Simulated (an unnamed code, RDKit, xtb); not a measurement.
**C5H10P2: which of the isomers drawn lies lowest?**

Which of a sample of isomers of C5H10P2 is the most stable in the gas at 298.15 K, and what are its properties? The sample is small against all isomers, and the most stable one of this formula need not be in it.

Plan: many cheap relaxations first (GFN2-xTB), then density-functional screening, relaxation at B3LYP/def2-SVP, vibrations (at GFN2-xTB) and a final energy. The numbers are computed, not measured.

## 1. Candidates

Isomers were taken from a list of plausible structures; this is a sample, not all of them. That gives 10 candidates.

```
label                SMILES     spin
 c005         C#CC[P@](C)CP  singlet
 c157         CC#C[P@](C)CP  singlet
 c297        C=CC[P@](P)C=C  singlet
 c311       CC1=CC[P@](P)C1  singlet
 c559         C=C/C=P/P(C)C  singlet
 c678     CC#C[P@@H]C[P@H]C  singlet
 c839         C#C[P@](C)CCP  singlet
 c844        P[P@H]C1=CCCC1  singlet
 c849  C=C[P@@H]C(=C)[P@H]C  singlet
 c864         CC1=CCC[P@]1P  singlet
```

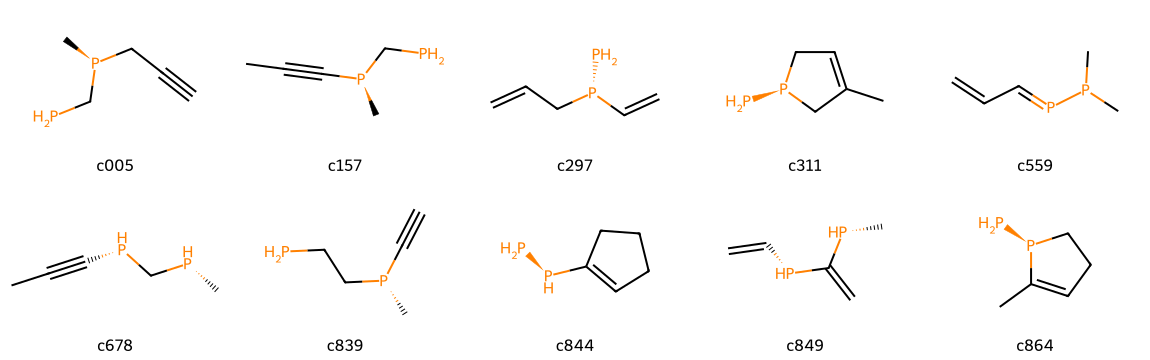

Structural formulas of the candidates.

Candidates are built by distance geometry, with a force field where one applies, in up to four conformers (letters a to d).

## 2. First filter: tight binding

All 32 starts are relaxed the same way. One of them, c839c (taken from a list of plausible isomers, embedded by distance geometry and MMFF94), in full:

File start.xyz:

```xyz
17
c839c
C      2.746236    -1.012552     3.284124
C      2.217859    -0.158043     2.564029
C      0.700875     2.184370     2.679737
C     -0.072248     0.094197     0.895788
C      0.198822    -1.014629    -0.049860
P      1.401145     1.045088     1.400862
P      0.562737    -0.506435    -1.751883
H      3.166267    -1.727764     3.947748
H      0.115919     1.631363     3.375155
H      1.516735     2.697258     3.170302
H      0.062032     2.879600     2.148467
H     -0.791785     0.780245     0.492312
H     -0.543882    -0.315995     1.837060
H     -0.714228    -1.656795    -0.130130
H      0.991571    -1.672776     0.264683
H      1.565429     0.454158    -1.432371
H     -0.457298     0.492017    -1.920219
```

Launch:

```bash
$ xtb start.xyz --gfn 2 --opt
```

Standard output, cut to the lines that bear on the results:

```text
* xtb version 6.7.1
[...]
          :  # basis functions                  50          :
[...]
          :  # electrons                        40          :
[...]
          :  Hamiltonian                  GFN2-xTB          :
[...]
          :  net charge                          0          :
          :  unpaired electrons                  0          :
[...]
   *** convergence criteria satisfied after 12 iterations ***
[...]
   *** GEOMETRY OPTIMIZATION CONVERGED AFTER 25 ITERATIONS ***
[...]
   *** convergence criteria satisfied after 3 iterations ***
[...]
         ::                     SUMMARY                     ::
         :::::::::::::::::::::::::::::::::::::::::::::::::::::
         :: total energy             -20.746708891619 Eh    ::
         :: gradient norm              0.000641136012 Eh/a0 ::
         :: HOMO-LUMO gap              4.703897947358 eV    ::
         ::.................................................::
         :: SCC energy               -21.070560526050 Eh    ::
         :: -> isotropic ES            0.004398671580 Eh    ::
         :: -> anisotropic ES          0.001962421261 Eh    ::
         :: -> anisotropic XC          0.018108714960 Eh    ::
         :: -> dispersion             -0.014212523021 Eh    ::
         :: repulsion energy           0.323851634430 Eh    ::
         :: add. restraining           0.000000000000 Eh    ::
         :: total charge              -0.000000000000 e     ::
         :::::::::::::::::::::::::::::::::::::::::::::::::::::
[...]
        20        2.0000           -0.3784101             -10.2971 (HOMO)
        21                         -0.2055450              -5.5932 (LUMO)
[...]
     #   Z          covCN         q      C6AA      α(0)
     1   6          1.923    -0.093    33.653     9.368
     2   6          1.909    -0.032    31.952     9.129
     3   6          3.699    -0.101    22.604     6.800
     4   6          3.787    -0.052    21.520     6.607
     5   6          3.802    -0.050    21.464     6.596
     6  15          2.878    -0.023   161.378    22.828
     7  15          2.949    -0.144   166.816    23.205
     8   1          0.928     0.073     2.049     2.238
     9   1          0.925     0.055     2.255     2.349
    10   1          0.926     0.048     2.339     2.391
    11   1          0.926     0.046     2.367     2.406
    12   1          0.925     0.036     2.499     2.472
    13   1          0.925     0.043     2.405     2.425
    14   1          0.925     0.040     2.455     2.450
[...]
     #   Z sym  total        # sym  WBO       # sym  WBO       # sym  WBO
 ---------------------------------------------------------------------------
     1   6      3.974 --     2      2.853     8      0.968
     2   6      3.963 --     1      2.853     6      1.068
     3   6      3.995 --     6      1.041    10      0.968    11      0.965
                             9      0.961
     4   6      3.994 --     6      1.007     5      1.006    12      0.958
                            13      0.951
     5   6      3.994 --     7      1.047     4      1.006    14      0.955
                            15      0.955
     6  15      3.433 --     2      1.068     3      1.041     4      1.007
     7  15      3.115 --     5      1.047    17      0.977    16      0.960
     8   1      0.994 --     1      0.968
     9   1      0.996 --     3      0.961
    10   1      0.997 --     3      0.968
[...]
molecular dipole:
                 x           y           z       tot (Debye)
 q only:       -0.275       0.212       0.399
   full:       -0.550       0.224       0.978       2.910
molecular quadrupole (traceless):
[...]
          | TOTAL ENERGY              -20.746708891619 Eh   |
          | GRADIENT NORM               0.000641136012 Eh/α |
          | HOMO-LUMO GAP               4.703897947358 eV   |
           -------------------------------------------------
[...]
```

## 3. What the search left

32 of the 32 relaxations converged; 1 ended on a minimum already found. 31 distinct structures remain, the lowest 22 here:

```
label  start          SMILES after     spin  energy (kcal/mol)
c311b  drawn       CC1=CC[P@](P)C1  singlet                0.0
c864a  drawn         CC1=CCC[P@]1P  singlet                1.3
c844a  drawn        P[P@H]C1=CCCC1  singlet                2.5
c311a  drawn       CC1=CC[P@](P)C1  singlet                2.8
c844c  drawn        P[P@H]C1=CCCC1  singlet                4.5
c559a  drawn         C=C/C=P/P(C)C  singlet               32.9
c559b  drawn         C=C/C=P/P(C)C  singlet               38.0
c297c  drawn        C=CC[P@](P)C=C  singlet               39.0
c559c  drawn         C=C/C=P/P(C)C  singlet               39.5
c297b  drawn        C=CC[P@](P)C=C  singlet               39.8
c297a  drawn        C=CC[P@](P)C=C  singlet               41.3
c297d  drawn        C=CC[P@](P)C=C  singlet               42.9
c157a  drawn         CC#C[P@](C)CP  singlet               47.4
c157c  drawn         CC#C[P@](C)CP  singlet               48.0
c157d  drawn         CC#C[P@](C)CP  singlet               48.3
c157b  drawn         CC#C[P@](C)CP  singlet               48.4
c678b  drawn     CC#C[P@@H]C[P@H]C  singlet               49.1
c678a  drawn     CC#C[P@@H]C[P@H]C  singlet               49.3
c678c  drawn     CC#C[P@@H]C[P@H]C  singlet               49.6
c849a  drawn  C=C[P@@H]C(=C)[P@H]C  singlet               53.4
c005c  drawn         C#CC[P@](C)CP  singlet               53.4
c005b  drawn         C#CC[P@](C)CP  singlet               53.5
```

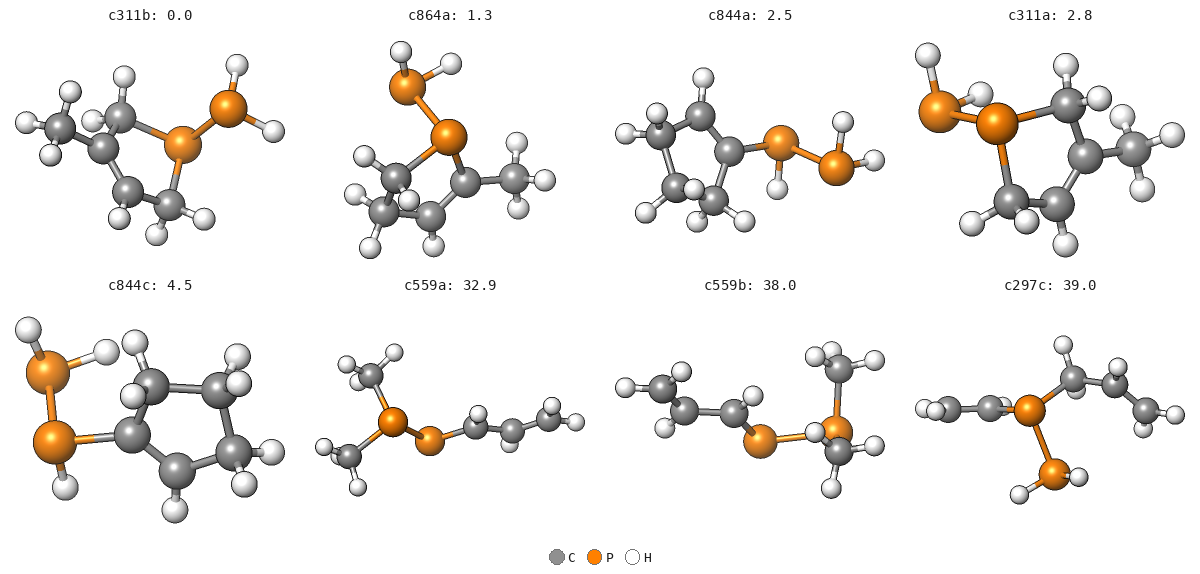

The 8 lowest minima that did not fall apart, with their GFN2-xTB energies in kcal/mol.

## 4. Single points on the low minima

A choice of the minima (the low ones first, few conformers of a pattern, up to a cap) and the lowest that fell apart get a single point at r2SCAN-D4/def2-SVP on the tight-binding geometry, and one at HF/STO-3G for comparison. The lowest singlets are also tried as triplets at the same geometry (label ending in t). The first, c311b:

File input.yaml:

```yaml
crystal:
  periodic: [false, false, false]
  atoms:
    - {symbol: C, position_ang: [0.186780, 0.970647, -1.049193]}
    - {symbol: C, position_ang: [-0.179964, -0.197875, -0.196887]}
    - {symbol: C, position_ang: [-1.213781, -0.272149, 0.627903]}
    - {symbol: C, position_ang: [-1.413829, -1.561164, 1.360680]}
    - {symbol: C, position_ang: [0.666375, -1.438054, -0.288482]}
    - {symbol: P, position_ang: [0.183027, -2.510960, 1.160635]}
    - {symbol: P, position_ang: [1.307736, -1.405801, 2.659390]}
    - {symbol: H, position_ang: [1.181437, 1.330339, -0.786582]}
    - {symbol: H, position_ang: [0.204784, 0.679674, -2.099468]}
    - {symbol: H, position_ang: [-0.524978, 1.781591, -0.920194]}
    - {symbol: H, position_ang: [-1.922531, 0.528280, 0.773302]}
    - {symbol: H, position_ang: [-2.238321, -2.135873, 0.923636]}
    - {symbol: H, position_ang: [-1.643735, -1.412781, 2.419879]}
    - {symbol: H, position_ang: [0.879333, -2.242329, 3.689339]}
    - {symbol: H, position_ang: [2.455865, -2.169990, 2.454431]}
    - {symbol: H, position_ang: [0.465679, -1.972792, -1.223357]}
    - {symbol: H, position_ang: [1.737216, -1.214440, -0.262531]}
basis:
  gaussian: {orbitals: def2-SVP}
hamiltonian: {xc: {name: r2SCAN}, dispersion: d4}
scf: {lower_state_search: off}
```

Launch:

```bash
$ dft run input.yaml --threads 4 --pin off --max-ram 7830MiB --events-out events.jsonl --progress --plain --runs-dir runs
```

Standard output, cut to the lines that bear on the results:

```text
Warning: RAYON_NUM_THREADS=4 ignored (pool sized by the plan → 4); use --threads N
Functional definition: r2SCAN
  name "r2SCAN"
[...]
1784 factors; their error is unknown
[...]
mean field -23910.95017594 eV, -878.7112115418 hartree, gradient 7.5e-6 eV, S^2 0.000000; 0 other end points of the search recorded, 0 dependent functions left out
reference -23910.95018799 eV, -878.7112119846 hartree; 35, 35 occupied and 121, 121 virtual orbitals, 1784 factors
Total energy: -23911.08901435 eV, -878.7163137593 hartree
Checks for a lower state left out: stability, starts, cluster_reference, orbital_swaps, neighbouring_geometries, increment
```

It took 2.5 s on 4 threads of Arm Neoverse V1, shared host; peak memory 0.23 GiB.

Relative energies in kcal/mol, each column from its lowest structure that stays in one piece:

```
 label           SMILES     spin  GFN2-xTB  HF/STO-3G  r2SCAN-D4/def2-SVP
 c311a  CC1=CC[P@](P)C1  singlet       2.8        0.8                 0.0
 c311b  CC1=CC[P@](P)C1  singlet       0.0        0.0                 0.2
 c864a    CC1=CCC[P@]1P  singlet       1.3        1.4                 0.5
 c844c   P[P@H]C1=CCCC1  singlet       4.5        7.0                 7.5
 c844a   P[P@H]C1=CCCC1  singlet       2.5        7.7                 8.1
c864at    CC1=CCC[P@]1P  triplet         –          –                86.8
c311at  CC1=CC[P@](P)C1  triplet         –          –                93.9
```

## 5. Third filter: density-functional geometries

3 candidates are relaxed at B3LYP/def2-SVP (chosen among the lowest in one piece, one conformer a pattern). The first, c311a:

File input.yaml:

```yaml
basis:
  gaussian: {orbitals: def2-SVP}
crystal:
  periodic: [false, false, false]
  atoms:
    - {symbol: C, position_ang: [-1.461147, 0.782634, -0.688983]}
    - {symbol: C, position_ang: [-0.202743, 0.350459, -0.012676]}
    - {symbol: C, position_ang: [0.547995, -0.690573, -0.341238]}
    - {symbol: C, position_ang: [1.794068, -0.911800, 0.457712]}
    - {symbol: C, position_ang: [0.312757, 1.178699, 1.132538]}
    - {symbol: P, position_ang: [1.609673, 0.138969, 1.992601]}
    - {symbol: P, position_ang: [0.360200, -1.266857, 3.100954]}
    - {symbol: H, position_ang: [-1.704340, 0.117395, -1.513202]}
    - {symbol: H, position_ang: [-2.291118, 0.784030, 0.017891]}
    - {symbol: H, position_ang: [-1.352399, 1.796499, -1.074065]}
    - {symbol: H, position_ang: [0.325188, -1.355564, -1.161009]}
    - {symbol: H, position_ang: [2.676508, -0.587099, -0.105007]}
    - {symbol: H, position_ang: [1.943124, -1.960603, 0.728693]}
    - {symbol: H, position_ang: [0.374917, -0.472639, 4.244089]}
    - {symbol: H, position_ang: [-0.885240, -0.776489, 2.714963]}
    - {symbol: H, position_ang: [-0.474951, 1.489749, 1.824175]}
    - {symbol: H, position_ang: [0.791501, 2.089400, 0.756316]}
hamiltonian: {xc: {name: B3LYP}}
scf: {lower_state_search: off}
relax: {f_tol: 0.006}
```

Launch:

```bash
$ dft run input.yaml --threads 4 --pin off --max-ram 7830MiB --events-out events.jsonl --progress --plain --runs-dir runs
```

Standard output, cut to the lines that bear on the results:

```text
Warning: RAYON_NUM_THREADS=4 ignored (pool sized by the plan → 4); use --threads N
[...]
Functional definition: B3LYP
  name "B3LYP"
[...]
1739 factors; integrals over basis functions are off by at most 2.9e-4 eV
[...]
mean field -23916.60124077 eV, -878.9188843435 hartree, gradient 4.5e-6 eV, S^2 0.000000; 0 other end points of the search recorded, 0 dependent functions left out
[...]
reference -23916.60151564 eV, -878.9188944450 hartree; 35, 35 occupied and 121, 121 virtual orbitals, 1739 factors
relax step   1: F+E_penalty+E_count = -23916.60124077 eV  Δ(F+E_penalty+E_count) = +0.000e0 eV  max|allowed force component| = 9.819e-1 eV/Å  Δτ_max = 0.0000 Å  (17 SCF iters, accepted)
[...]
relax step   4: F+E_penalty+E_count = -23916.74783642 eV  Δ(F+E_penalty+E_count) = -4.131e-3 eV  max|allowed force component| = 9.240e-2 eV/Å  Δτ_max = 0.0178 Å  (21 SCF iters, accepted)
[...]
Atom 8 at    -2.325455     0.845386    -0.082649 Å, force     0.000195    -0.000054     0.000045 eV/Å
Atom 9 at    -1.331946     1.875348    -1.121649 Å, force     0.000178     0.000089     0.000345 eV/Å
Atom 10 at     0.292707    -1.305684    -1.239401 Å, force     0.000018    -0.000408    -0.000419 eV/Å
Atom 11 at     2.687770    -0.756539    -0.119134 Å, force     0.000170    -0.001302     0.000451 eV/Å
Atom 12 at     1.838290    -2.025971     0.762693 Å, force     0.000928     0.000396     0.000276 eV/Å
Atom 13 at     0.276346    -0.206855     4.298289 Å, force    -0.000236     0.000603     0.000651 eV/Å
Atom 14 at    -0.708752    -1.164629     2.721519 Å, force     0.000531    -0.000109     0.000210 eV/Å
Atom 15 at    -0.521373     1.380520     1.894962 Å, force    -0.000444     0.000080     0.000013 eV/Å
Atom 16 at     0.663707     2.158355     0.842795 Å, force     0.000125    -0.000353    -0.000482 eV/Å
Dipole moment:    -0.265971     0.145507    -0.279514 e Å
Checks for a lower state left out: stability, starts, cluster_reference, orbital_swaps, neighbouring_geometries, increment
```

Wall time 35 s (4 threads of Arm Neoverse V1, shared host); peak memory 0.44 GiB.

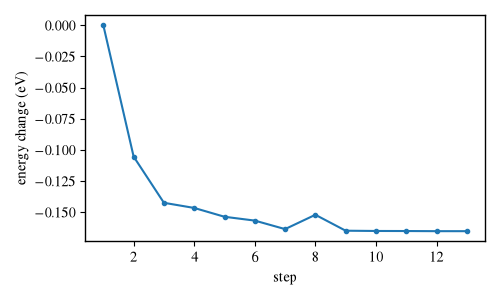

Energy along the run, all evaluated steps.

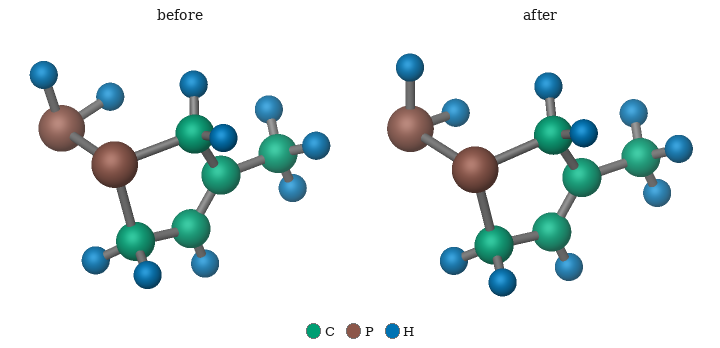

Before and after, at one scale.

After the run. Some bond lengths: C1–C2 1.502 Å, C2–C3 1.343 Å, C3–C4 1.506 Å, C2–C5 1.515 Å, C4–P6 1.896 Å, C5–P6 1.893 Å, P6–P7 2.251 Å, C1–H8 1.100 Å, C1–H9 1.104 Å, C1–H10 1.105 Å, C3–H11 1.096 Å, C4–H12 1.106 Å, C4–H13 1.104 Å, P7–H14 1.429 Å, P7–H15 1.432 Å, C5–H16 1.103 Å. Some angles: C1–C2–C3 125.4°, C1–C2–C5 119.1°, C3–C2–C5 115.5°, C2–C3–C4 118.0°, C3–C4–P6 106.3°, C2–C5–P6 107.3°, C4–P6–C5 91.1°, C4–P6–P7 97.4°, C5–P6–P7 102.6°, C2–C1–H8 111.9°.

## 6. Ranking at B3LYP/def2-SVP

```
label     spin  r2SCAN-D4/def2-SVP (kcal/mol)  B3LYP/def2-SVP, relaxed (kcal/mol)  time
c311a  singlet                            0.0                                 0.0  35 s
c864a  singlet                            0.5                                 0.7  43 s
c844c  singlet                            7.5                                 5.8  45 s
```

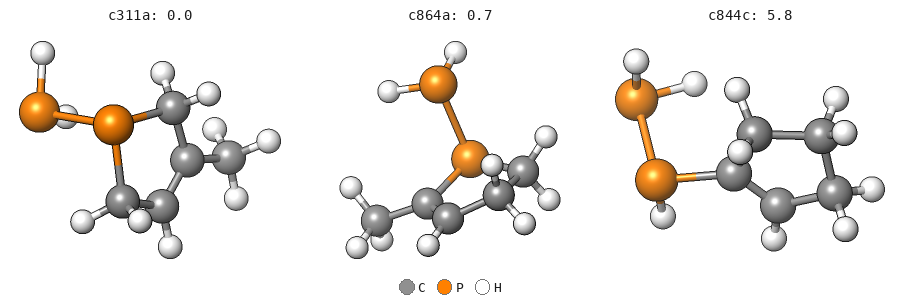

The relaxed structures, with energies at B3LYP/def2-SVP in kcal/mol.

## 7. Harmonic analysis of the finalists

The lowest few in one piece go on as finalists. In this search the thermal terms come from GFN2-xTB at its own nearest minimum. The first, c311a:

File start.xyz:

```xyz
17
c311a
C     -1.449781     0.839842    -0.755723
C     -0.216646     0.379827    -0.032008
C      0.534443    -0.680391    -0.372755
C      1.762889    -0.970643     0.448670
C      0.276174     1.171661     1.161815
P      1.683645     0.182845     1.951255
P      0.585387    -1.213831     3.332553
H     -1.683413     0.196968    -1.617481
H     -2.325455     0.845386    -0.082649
H     -1.331946     1.875348    -1.121649
H      0.292707    -1.305684    -1.239401
H      2.687770    -0.756539    -0.119134
H      1.838290    -2.025971     0.762693
H      0.276346    -0.206855     4.298289
H     -0.708752    -1.164629     2.721519
H     -0.521373     1.380520     1.894962
H      0.663707     2.158355     0.842795
```

Launch:

```bash
$ xtb start.xyz --gfn 2 --ohess tight
```

Standard output, cut to the lines that bear on the results:

```text
* xtb version 6.7.1
[...]
          :  # basis functions                  50          :
[...]
          :  # electrons                        40          :
[...]
          :  Hamiltonian                  GFN2-xTB          :
[...]
          :  net charge                          0          :
          :  unpaired electrons                  0          :
[...]
   *** convergence criteria satisfied after 11 iterations ***
[...]
   *** GEOMETRY OPTIMIZATION CONVERGED AFTER 55 ITERATIONS ***
[...]
   *** convergence criteria satisfied after 3 iterations ***
[...]
         ::                     SUMMARY                     ::
         :::::::::::::::::::::::::::::::::::::::::::::::::::::
         :: total energy             -20.833897207688 Eh    ::
         :: gradient norm              0.000260773316 Eh/a0 ::
         :: HOMO-LUMO gap              4.389454456637 eV    ::
         ::.................................................::
         :: SCC energy               -21.111593730611 Eh    ::
         :: -> isotropic ES            0.003531328871 Eh    ::
         :: -> anisotropic ES          0.002299548153 Eh    ::
         :: -> anisotropic XC          0.012546813509 Eh    ::
         :: -> dispersion             -0.014875126405 Eh    ::
         :: repulsion energy           0.277696522923 Eh    ::
         :: add. restraining           0.000000000000 Eh    ::
         :: total charge              -0.000000000000 e     ::
         :::::::::::::::::::::::::::::::::::::::::::::::::::::
[...]
        20        2.0000           -0.3700567             -10.0698 (HOMO)
        21                         -0.2087471              -5.6803 (LUMO)
[...]
molecular dipole:
                 x           y           z       tot (Debye)
 q only:       -0.155       0.136      -0.262
   full:       -0.145       0.174      -0.395       1.157
molecular quadrupole (traceless):
[...]
          | TOTAL ENERGY              -20.833897207748 Eh   |
          | TOTAL ENTHALPY            -20.691771261215 Eh   |
          | TOTAL FREE ENERGY         -20.735461899571 Eh   |
          | GRADIENT NORM               0.000260935395 Eh/α |
[...]
```

## 8. Zero-point energy and free-energy terms

As xtb prints them, at 298.15 K, with its own treatment of low modes:

```
label           SMILES     spin  lowest mode (cm⁻¹)  zero-point (kcal/mol)  G − E (kcal/mol)
c311a  CC1=CC[P@](P)C1  singlet                  68                   83.0              61.8
c864a    CC1=CCC[P@]1P  singlet                  86                   83.3              61.9
c844c   P[P@H]C1=CCCC1  singlet                  38                   82.9              61.4
```

## 9. The final energy

Single points at CCSD(T)/def2-SVP + MP2/def2-TZVPP - MP2/def2-SVP on the refined geometries decide the order.

c311a, CCSD(T)/def2-SVP:

File input.yaml:

```yaml
crystal:
  periodic: [false, false, false]
  atoms:
    - {symbol: C, position_ang: [-1.449781, 0.839842, -0.755723]}
    - {symbol: C, position_ang: [-0.216646, 0.379827, -0.032008]}
    - {symbol: C, position_ang: [0.534443, -0.680391, -0.372755]}
    - {symbol: C, position_ang: [1.762889, -0.970643, 0.448670]}
    - {symbol: C, position_ang: [0.276174, 1.171661, 1.161815]}
    - {symbol: P, position_ang: [1.683645, 0.182845, 1.951255]}
    - {symbol: P, position_ang: [0.585387, -1.213831, 3.332553]}
    - {symbol: H, position_ang: [-1.683413, 0.196968, -1.617481]}
    - {symbol: H, position_ang: [-2.325455, 0.845386, -0.082649]}
    - {symbol: H, position_ang: [-1.331946, 1.875348, -1.121649]}
    - {symbol: H, position_ang: [0.292707, -1.305684, -1.239401]}
    - {symbol: H, position_ang: [2.687770, -0.756539, -0.119134]}
    - {symbol: H, position_ang: [1.838290, -2.025971, 0.762693]}
    - {symbol: H, position_ang: [0.276346, -0.206855, 4.298289]}
    - {symbol: H, position_ang: [-0.708752, -1.164629, 2.721519]}
    - {symbol: H, position_ang: [-0.521373, 1.380520, 1.894962]}
    - {symbol: H, position_ang: [0.663707, 2.158355, 0.842795]}
basis:
  gaussian: {orbitals: def2-SVP}
correlation: {method: ccsd_t, frozen_orbitals: {H: 0, P: 5, C: 1}}
```

Launch:

```bash
$ dft run input.yaml --threads 4 --pin off --max-ram 7830MiB --events-out events.jsonl --progress --plain --runs-dir runs
```

Standard output, cut to the lines that bear on the results:

```text
Warning: RAYON_NUM_THREADS=4 ignored (pool sized by the plan → 4); use --threads N
Functional definition: HF
  name "HF"
[...]
1574 factors; integrals over basis functions are off by at most 1.3e-3 eV
[...]
mean field -23844.45548169 eV, -876.2675765998 hartree, gradient 2.0e-6 eV, S^2 0.000000; 0 other end points of the search recorded, 0 dependent functions left out
15 core orbitals not correlated: weight in the atoms' cores, before any rotation towards them, 1.000 or more for the frozen orbitals, at most 0.000 for the correlated occupied ones
reference -23844.45548169 eV, -876.2675765998 hartree; 20, 20 occupied and 121, 121 virtual orbitals, 1574 factors
second order -25.16965085 eV of doubles, -0.00000000 eV of singles
cycle   1  -26.51333794 eV  change    -1.3e0 eV  update   1.2e-1
[...]
cycle   9  -27.44156695 eV  change    2.1e-5 eV  update   2.4e-5
perturbative correction -1.03171030 eV, -0.0379146543 hartree
Total energy: -23872.92875895 eV, -877.3139502390 hartree
```

It took 32 s on 4 threads of Arm Neoverse V1, shared host; peak memory 1.4 GiB.

(Continued in part 2 of 2.)
